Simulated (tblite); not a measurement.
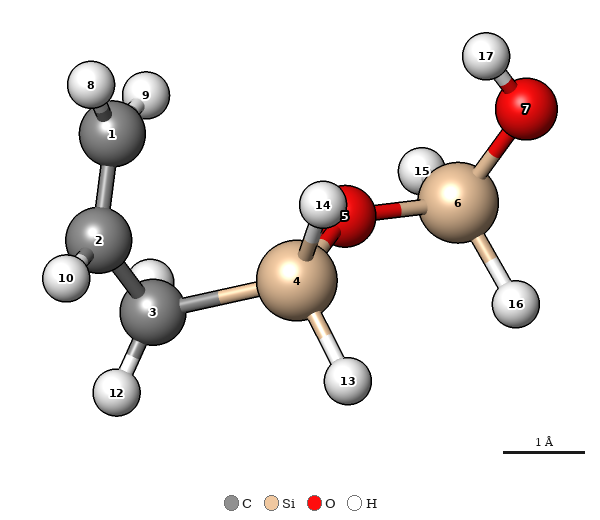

The input geometry (ball-and-stick view, seen at a tilt; atoms are numbered from 1 in the order of the input). Bond lengths as drawn: C–C 1.33 to 1.48 Å, C–H 1.07 to 1.09 Å, C–Si 1.96 Å, H–O 0.96 Å, H–Si 1.45 to 1.49 Å and O–Si 1.61 to 1.62 Å.

# Saddle-point search of C3H10O2Si2

- system: C3H10O2Si2, SMILES C=CC[SiH2]O[SiH2]O
- method: GFN2-xTB saddle search (eigenvector following) and harmonic vibrations, gas phase (tblite 0.8.0)

The run did not end well.

**Input file**
```
{"job": {"xc": "GFN2-xTB", "basis": "xTB", "kind": "saddle"}, "charge": 0, "multiplicity": 1}
C     -2.282471     0.679080    -0.404906
C     -2.263240    -0.186658     0.604642
C     -1.235307    -1.243941     0.690608
Si     0.213640     0.046549     0.988449
O      1.004469    -0.162581    -0.399847
Si     2.529518    -0.209677    -0.958082
O      2.967579     1.317664    -1.282494
H     -2.845923     1.586913    -0.330671
H     -1.721801     0.489509    -1.307488
H     -2.812724     0.015031     1.510893
H     -1.046094    -1.746584    -0.259461
H     -1.519495    -2.018189     1.407218
H      0.891860    -0.283940     2.232461
H      0.091808     1.532731     1.030573
H      2.399328    -1.033209    -2.152296
H      3.361916    -0.718106     0.119644
H      2.266937     1.935407    -1.489241
```

The first line tells a small driver script what to run in tblite; the rest is the geometry in Å.

Machine: 1 CPU thread, shared host.

Command:
```bash
OMP_NUM_THREADS=1 python <driver script> task.json out
```

**What the program printed**
```
step      E/eV     max force
  0    -631.70317   0.6617
  1    -631.86801   0.4008
  2    -631.96752   0.3162
  3    -632.05423   0.2694
  4    -632.10489   0.4565
  5    -632.08650   0.2598
  6    -632.11117   0.2515
  7    -632.14765   0.2274
  8    -632.19384   0.1922
  9    -632.23512   0.1690
 10    -632.26414   0.2003
 11    -632.28433   0.1515
 12    -632.29555   0.2080
 13    -632.29960   0.2735
 14    -632.30487   0.3096
 15    -632.31401   0.2066
 16    -632.32365   0.1116
 17    -632.32457   0.0750
 18    -632.32220   0.1217
 19    -632.31838   0.1342
 20    -632.32153   0.0539
 21    -632.32160   0.0626
 22    -632.32101   0.0760
 23    -632.32050   0.0649
 24    -632.31792   0.2266
 25    -632.32014   0.1014
 26    -632.32127   0.0395
 27    -632.32084   0.0388
 28    -632.32007   0.0398
 29    -632.31953   0.0808
 30    -632.32077   0.0313
 31    -632.32244   0.0322
 32    -632.32428   0.0387
 33    -632.32719   0.0466
 34    -632.32918   0.0581
 35    -632.33159   0.0820
 36    -632.33449   0.0486
 37    -632.33817   0.0460
 38    -632.34258   0.0834
 39    -632.34487   0.1254
 40    -632.34734   0.1817
 41    -632.35077   0.0989
 42    -632.35140   0.1171
 43    -632.35288   0.1337
 44    -632.35297   0.0704
 45    -632.35286   0.1407
 46    -632.35380   0.0362
 47    -632.35454   0.0423
 48    -632.35426   0.0805
 49    -632.35465   0.0260
 50    -632.35467   0.0202
 51    -632.35464   0.0154
 52    -632.35451   0.0457
 53    -632.35468   0.0094
 54    -632.35474   0.0180
 55    -632.35486   0.0217
 56    -632.35508   0.0158
 57    -632.35527   0.0286
 58    -632.35551   0.0305
 59    -632.35581   0.0376
 60    -632.35619   0.0472
 61    -632.35677   0.0302
 62    -632.35729   0.0683
 63    -632.35710   0.0138
 64    -632.35749   0.0226
 65    -632.35786   0.0244
 66    -632.35817   0.0132
 67    -632.35838   0.0250
 68    -632.35849   0.0329
 69    -632.35856   0.0154
 70    -632.35837   0.0878
lowest wavenumbers (cm-1): -37.9 32.5 41.1 57.7 89.8 186.8
```

**Trajectory as extended XYZ (Å, eV, eV/Å), 12 frames, from step=0 to step=70**
```
17
Properties=species:S:1:pos:R:3:forces:R:3 step=0 energy=-631.70317
C    -2.2825    0.6791   -0.4049   -0.3740  -0.2270   0.1710
C    -2.2632   -0.1867    0.6046    0.0010   0.4480  -0.4870
C    -1.2353   -1.2439    0.6906    0.2380   0.2290   0.1330
Si    0.2136    0.0465    0.9884   -0.0820  -0.5030   0.1220
O     1.0045   -0.1626   -0.3998    0.1240  -0.1200   0.0940
Si    2.5295   -0.2097   -0.9581    0.0350  -0.0130   0.0010
O     2.9676    1.3177   -1.2825    0.0310  -0.0330  -0.0450
H    -2.8459    1.5869   -0.3307   -0.2940   0.0730  -0.2840
H    -1.7218    0.4895   -1.3075   -0.0710   0.1130   0.1020
H    -2.8127    0.0150    1.5109   -0.1250   0.0000   0.0250
H    -1.0461   -1.7466   -0.2595   -0.0990   0.1840  -0.0250
H    -1.5195   -2.0182    1.4072    0.3690   0.3100   0.1610
H     0.8919   -0.2839    2.2325    0.2070  -0.1710   0.1220
H     0.0918    1.5327    1.0306   -0.2640  -0.4280   0.0470
H     2.3993   -1.0332   -2.1523    0.0580   0.0210  -0.0160
H     3.3619   -0.7181    0.1196    0.1220   0.0790  -0.1190
H     2.2669    1.9354   -1.4892    0.1220   0.0390  -0.0010
17
Properties=species:S:1:pos:R:3:forces:R:3 step=6 energy=-632.11117
C    -2.4386    0.7103   -0.3855   -0.1170   0.0050  -0.0320
C    -2.3393   -0.1401    0.6219   -0.0510   0.0580  -0.0200
C    -1.2572   -1.1567    0.6755   -0.0050   0.0880   0.0280
Si    0.2606   -0.0511    1.0402    0.0890  -0.0330  -0.0270
O     1.2156   -0.3764   -0.2186    0.1380  -0.0290   0.0990
Si    2.6533   -0.2332   -0.9649    0.0080  -0.0240   0.0580
O     3.0297    1.3166   -1.2453    0.0120  -0.0160   0.0020
H    -3.0828    1.5697   -0.3671   -0.2200  -0.0810  -0.0910
H    -1.8163    0.5827   -1.2587   -0.0940   0.0580   0.0100
H    -2.9126   -0.0081    1.5288   -0.1100  -0.0030  -0.0500
H    -1.1172   -1.6392   -0.2928   -0.0280   0.0590   0.0380
H    -1.4536   -1.9342    1.4106    0.0020   0.1060   0.0480
H     0.8405   -0.2700    2.3649    0.1220  -0.1410  -0.0550
H    -0.0539    1.3812    0.9238    0.0670  -0.0740   0.0730
H     2.4255   -0.9760   -2.1989    0.0490  -0.0080   0.0100
H     3.6567   -0.7006   -0.0265    0.1080   0.0390  -0.1040
H     2.3894    1.9253   -1.6072    0.0300  -0.0040   0.0140
17
Properties=species:S:1:pos:R:3:forces:R:3 step=12 energy=-632.29555
C    -2.6785    0.7815   -0.2898   -0.0400   0.0370  -0.0410
C    -2.4666   -0.1451    0.6304   -0.0710   0.0560   0.0250
C    -1.2583   -1.0228    0.6450   -0.0410   0.0340   0.0160
Si    0.3313   -0.0080    0.9575    0.0010  -0.0060   0.0190
O     1.4067   -0.4802   -0.1540    0.0210  -0.0090  -0.0030
Si    2.8211   -0.3168   -0.9425    0.0110   0.0200  -0.0240
O     3.1313    1.2367   -1.2875   -0.0230  -0.0320   0.0360
H    -3.5449    1.4291   -0.2774    0.1310  -0.1380  -0.0220
H    -1.9733    0.9257   -1.1003   -0.1710  -0.0100   0.1180
H    -3.1764   -0.2725    1.4445    0.1340   0.0210  -0.1170
H    -1.1581   -1.5267   -0.3178   -0.0060   0.0230  -0.0050
H    -1.3714   -1.7978    1.4025    0.0000   0.0120  -0.0190
H     0.9001   -0.2527    2.2830    0.0020  -0.0210   0.0080
H     0.0745    1.4217    0.7612    0.0190   0.0150   0.0190
H     2.6111   -1.1152   -2.1460    0.0010   0.0090   0.0230
H     3.9129   -0.6976   -0.0657    0.0160  -0.0030  -0.0110
H     2.4386    1.8408   -1.5432    0.0170  -0.0100  -0.0230
17
Properties=species:S:1:pos:R:3:forces:R:3 step=19 energy=-632.31838
C    -2.7850    0.8115   -0.2232    0.0430  -0.0560   0.0250
C    -2.4829   -0.1705    0.6114   -0.0470   0.0580  -0.0300
C    -1.2219   -0.9645    0.5401   -0.0250   0.0020   0.0030
Si    0.3286    0.0418    1.0349    0.0200   0.0050   0.0050
O     1.4852   -0.3782   -0.0155   -0.0140   0.0060   0.0240
Si    2.8599   -0.3372   -0.8799   -0.0030   0.0150  -0.0080
O     3.1757    1.1551   -1.4258   -0.0230   0.0020  -0.0130
H    -3.7043    1.3679   -0.1482    0.0250  -0.0120   0.0000
H    -2.1131    1.0968   -1.0214   -0.0950  -0.0580   0.0750
H    -3.1708   -0.4290    1.4108    0.0850   0.0560  -0.0680
H    -1.0726   -1.3193   -0.4815   -0.0060   0.0190  -0.0070
H    -1.3084   -1.8459    1.1755    0.0010   0.0010  -0.0240
H     0.8053   -0.3059    2.3756   -0.0100   0.0040  -0.0200
H     0.0902    1.4829    0.9089    0.0090  -0.0280  -0.0020
H     2.6016   -1.2766   -1.9674    0.0020   0.0090   0.0150
H     3.9904   -0.6099   -0.0135    0.0120   0.0000   0.0050
H     2.5220    1.6812   -1.8808    0.0260  -0.0240   0.0190
17
Properties=species:S:1:pos:R:3:forces:R:3 step=25 energy=-632.32014
C    -2.7227    0.8000   -0.3088   -0.0190   0.0140  -0.0160
C    -2.4494   -0.1413    0.5770    0.0170  -0.0140   0.0200
C    -1.2089   -0.9674    0.5614    0.0140   0.0010  -0.0070
Si    0.3363    0.0023    1.1524   -0.0040  -0.0150  -0.0170
O     1.5008   -0.2975    0.0726    0.0910   0.0080  -0.0440
Si    2.8111   -0.3007   -0.8912   -0.0330   0.0230   0.0350
O     3.1001    1.1676   -1.5150   -0.0430  -0.0460   0.0180
H    -3.6237    1.3870   -0.2672   -0.0100   0.0020   0.0070
H    -2.0453    1.0181   -1.1180   -0.0100  -0.0100  -0.0320
H    -3.1409   -0.3313    1.3871    0.0050   0.0120   0.0340
H    -1.0120   -1.3099   -0.4564   -0.0010   0.0160   0.0090
H    -1.3514   -1.8536    1.1797    0.0040   0.0060  -0.0230
H     0.8194   -0.4705    2.4510   -0.0090  -0.0030  -0.0110
H     0.0863    1.4452    1.1540    0.0020  -0.0050   0.0000
H     2.4761   -1.2743   -1.9294    0.0160   0.0260   0.0340
H     3.9982   -0.5521   -0.0915   -0.0440   0.0100  -0.0300
H     2.4261    1.6784   -1.9578    0.0240  -0.0240   0.0240
17
Properties=species:S:1:pos:R:3:forces:R:3 step=31 energy=-632.32244
C    -2.6572    0.8047   -0.3736   -0.0060  -0.0060  -0.0030
C    -2.4156   -0.1080    0.5515    0.0010   0.0070   0.0030
C    -1.2027   -0.9735    0.5748    0.0020   0.0050  -0.0030
Si    0.3453   -0.0464    1.2247    0.0080   0.0000   0.0000
O     1.5129   -0.2525    0.1276    0.0060   0.0000   0.0080
Si    2.7761   -0.2673   -0.8913   -0.0020   0.0010   0.0070
O     2.9930    1.1806   -1.5829   -0.0050  -0.0040   0.0040
H    -3.5364    1.4253   -0.3550   -0.0050  -0.0020   0.0030
H    -1.9747    0.9642   -1.1931   -0.0250  -0.0170  -0.0110
H    -3.1106   -0.2387    1.3713    0.0190   0.0170   0.0100
H    -0.9805   -1.3194   -0.4358    0.0010   0.0110  -0.0090
H    -1.3940   -1.8550    1.1860    0.0010   0.0000  -0.0130
H     0.8363   -0.6191    2.4792   -0.0070  -0.0010  -0.0060
H     0.0905    1.3917    1.3320    0.0070  -0.0110   0.0020
H     2.4341   -1.2907   -1.8755    0.0030   0.0010   0.0050
H     3.9990   -0.4544   -0.1337    0.0010   0.0010  -0.0020
H     2.2844    1.6586   -2.0062    0.0010  -0.0030   0.0060
17
Properties=species:S:1:pos:R:3:forces:R:3 step=38 energy=-632.34258
C    -2.6417    0.7489   -0.4998    0.0330  -0.0470   0.0210
C    -2.3294   -0.0440    0.5121   -0.0320   0.0510  -0.0240
C    -1.1389   -0.9359    0.5469    0.0120   0.0070   0.0120
Si    0.3738   -0.0775    1.3615    0.0040  -0.0040   0.0020
O     1.5948   -0.1028    0.3048    0.0290   0.0010  -0.0170
Si    2.6995   -0.2459   -0.8779   -0.0110  -0.0010   0.0290
O     2.8926    1.1597   -1.6574   -0.0270  -0.0010   0.0030
H    -3.4992    1.3993   -0.4753   -0.0010  -0.0030  -0.0050
H    -2.0459    0.7756   -1.4007   -0.0540  -0.0210   0.0600
H    -2.9396   -0.0426    1.4090    0.0440   0.0190  -0.0570
H    -0.8623   -1.2212   -0.4692    0.0010   0.0050   0.0020
H    -1.3845   -1.8479    1.0919    0.0050   0.0110  -0.0150
H     0.8304   -0.8075    2.5469   -0.0120   0.0120  -0.0280
H     0.1009    1.3355    1.6346    0.0070  -0.0310  -0.0010
H     2.1989   -1.2868   -1.7746    0.0080   0.0120   0.0170
H     3.9944   -0.4742   -0.2622   -0.0280   0.0040  -0.0150
H     2.1564    1.6675   -1.9906    0.0220  -0.0150   0.0160
17
Properties=species:S:1:pos:R:3:forces:R:3 step=44 energy=-632.35297
C    -2.7206    0.7290   -0.5320    0.0160  -0.0190   0.0090
C    -2.2890    0.0277    0.5020   -0.0140   0.0200  -0.0130
C    -1.1054   -0.8727    0.4810    0.0070   0.0000   0.0090
Si    0.4041   -0.1124    1.3906   -0.0630  -0.0190   0.0140
O     1.6650   -0.1107    0.3861    0.0550   0.0000  -0.0440
Si    2.7272   -0.2511   -0.8332    0.0350   0.0290  -0.0300
O     2.8110    1.1257   -1.6828   -0.0490  -0.0150   0.0120
H    -3.5724    1.3841   -0.4653    0.0010   0.0020  -0.0020
H    -2.2380    0.6706   -1.4956   -0.0200  -0.0040   0.0340
H    -2.7918    0.1088    1.4586    0.0150   0.0030  -0.0280
H    -0.8264   -1.0889   -0.5515    0.0010   0.0010  -0.0010
H    -1.3707   -1.8190    0.9553    0.0010   0.0040  -0.0040
H     0.7954   -0.9282    2.5391    0.0020  -0.0160   0.0240
H     0.1700    1.2861    1.7437   -0.0110   0.0340   0.0080
H     2.2559   -1.3603   -1.6605    0.0090   0.0110   0.0040
H     4.0521   -0.3813   -0.2534   -0.0330   0.0040  -0.0140
H     2.0334    1.5926   -1.9820    0.0470  -0.0330   0.0220
17
Properties=species:S:1:pos:R:3:forces:R:3 step=50 energy=-632.35467
C    -2.7279    0.7152   -0.5522    0.0050  -0.0050   0.0000
C    -2.2765    0.0594    0.5024   -0.0050   0.0040  -0.0010
C    -1.1171   -0.8724    0.4911   -0.0030   0.0000   0.0020
Si    0.4149   -0.1378    1.3816    0.0070   0.0000  -0.0050
O     1.6842   -0.2428    0.3896    0.0080  -0.0020  -0.0120
Si    2.7433   -0.2525   -0.8417   -0.0090   0.0150   0.0060
O     2.7692    1.1735   -1.6086   -0.0090  -0.0130   0.0090
H    -3.5604    1.3955   -0.4920    0.0030  -0.0030  -0.0010
H    -2.2827    0.5917   -1.5272   -0.0090   0.0020   0.0180
H    -2.7432    0.2040    1.4693    0.0070  -0.0020  -0.0160
H    -0.8523   -1.1182   -0.5386   -0.0020   0.0020   0.0010
H    -1.4053   -1.8014    0.9863    0.0020   0.0040  -0.0030
H     0.7725   -0.9208    2.5648   -0.0010   0.0030  -0.0010
H     0.2213    1.2817    1.6834    0.0010  -0.0010  -0.0030
H     2.3108   -1.3293   -1.7294    0.0010   0.0020   0.0010
H     4.0736   -0.3584   -0.2739   -0.0030   0.0010  -0.0010
H     1.9757    1.6126   -1.9049    0.0080  -0.0060   0.0050
17
Properties=species:S:1:pos:R:3:forces:R:3 step=57 energy=-632.35527
C    -2.6919    0.7312   -0.5785   -0.0010   0.0010  -0.0020
C    -2.2635    0.1090    0.5055    0.0010  -0.0010   0.0010
C    -1.1651   -0.8935    0.5331    0.0000   0.0000   0.0000
Si    0.4251   -0.2080    1.3587    0.0040  -0.0010  -0.0060
O     1.6408   -0.3879    0.3120    0.0160   0.0020  -0.0190
Si    2.7664   -0.2224   -0.8479   -0.0060  -0.0020   0.0110
O     2.6739    1.2270   -1.5644   -0.0230  -0.0050  -0.0030
H    -3.4801    1.4641   -0.5459    0.0020  -0.0020   0.0000
H    -2.2726    0.5254   -1.5505   -0.0020   0.0010   0.0030
H    -2.7042    0.3368    1.4682    0.0020  -0.0010  -0.0030
H    -0.9345   -1.2159   -0.4836   -0.0020   0.0010   0.0030
H    -1.5022   -1.7710    1.0873    0.0010   0.0020  -0.0010
H     0.8013   -0.9900    2.5366    0.0000   0.0000   0.0000
H     0.2898    1.2189    1.6594    0.0000  -0.0020  -0.0010
H     2.4910   -1.3103   -1.7839    0.0060   0.0180   0.0150
H     4.0744   -0.2009   -0.2184   -0.0230   0.0000  -0.0090
H     1.8514    1.5874   -1.8875    0.0240  -0.0120   0.0100
17
Properties=species:S:1:pos:R:3:forces:R:3 step=63 energy=-632.35710
C    -2.7362    0.7449   -0.5434    0.0000   0.0000   0.0000
C    -2.2849    0.1269    0.5336    0.0000   0.0000   0.0000
C    -1.2086   -0.8997    0.5371    0.0000   0.0000   0.0000
Si    0.4223   -0.2360    1.2959    0.0020  -0.0010  -0.0050
O     1.5756   -0.4526    0.1865    0.0090   0.0030  -0.0100
Si    2.8201   -0.2080   -0.8293   -0.0050  -0.0050   0.0110
O     2.7094    1.2309   -1.5631   -0.0070   0.0030  -0.0030
H    -3.5063    1.4958   -0.4939    0.0000   0.0000   0.0000
H    -2.3546    0.5180   -1.5260   -0.0020   0.0000   0.0020
H    -2.6871    0.3764    1.5076    0.0010   0.0000  -0.0010
H    -1.0216   -1.2416   -0.4819   -0.0010   0.0000   0.0020
H    -1.5442   -1.7609    1.1169    0.0000   0.0010   0.0000
H     0.8305   -1.0134    2.4669    0.0000   0.0000  -0.0010
H     0.3243    1.1931    1.5989    0.0000  -0.0010   0.0000
H     2.7092   -1.3167   -1.7721    0.0020   0.0050   0.0050
H     4.0533   -0.0960   -0.0723   -0.0090  -0.0010  -0.0030
H     1.8988    1.5389   -1.9613    0.0090  -0.0030   0.0030
17
Properties=species:S:1:pos:R:3:forces:R:3 step=70 energy=-632.35837
C    -2.8169    0.6905   -0.5296    0.0180  -0.0190   0.0170
C    -2.3119    0.1401    0.5608   -0.0180   0.0170  -0.0200
C    -1.2540   -0.9056    0.5753   -0.0040  -0.0050  -0.0010
Si    0.4181   -0.2294    1.2199   -0.0100   0.0040   0.0120
O     1.4803   -0.4175    0.0177   -0.0310  -0.0070   0.0110
Si    2.8460   -0.2033   -0.8341    0.0500   0.0500  -0.0520
O     2.8959    1.2760   -1.4951   -0.0390  -0.0440   0.0000
H    -3.5715    1.4577   -0.4879    0.0020  -0.0020  -0.0020
H    -2.4969    0.3893   -1.5151   -0.0060   0.0060   0.0290
H    -2.6526    0.4635    1.5375    0.0060  -0.0060  -0.0270
H    -1.1224   -1.3120   -0.4286   -0.0010   0.0030   0.0070
H    -1.5760   -1.7227    1.2230    0.0020   0.0060  -0.0050
H     0.9108   -1.0101    2.3565    0.0010  -0.0010   0.0030
H     0.3320    1.1945    1.5501    0.0000   0.0000   0.0000
H     2.7686   -1.2603   -1.8381    0.0040   0.0220   0.0140
H     4.0000   -0.2014    0.0473   -0.0140   0.0000  -0.0150
H     2.1502    1.6507   -1.9597    0.0390  -0.0250   0.0280
```

**What the run reported**

- outcome: not converged
- total energy: −632.3584 eV
- point group: C1
- wall time: 27 s
- peak memory: 0.2 GiB

**What went wrong**

The run did not converge. At least one of its steps failed, so the values that rest on that step are not results.

Hardware used: one thread of Intel Xeon Platinum 8175M. The machine was shared with other jobs.
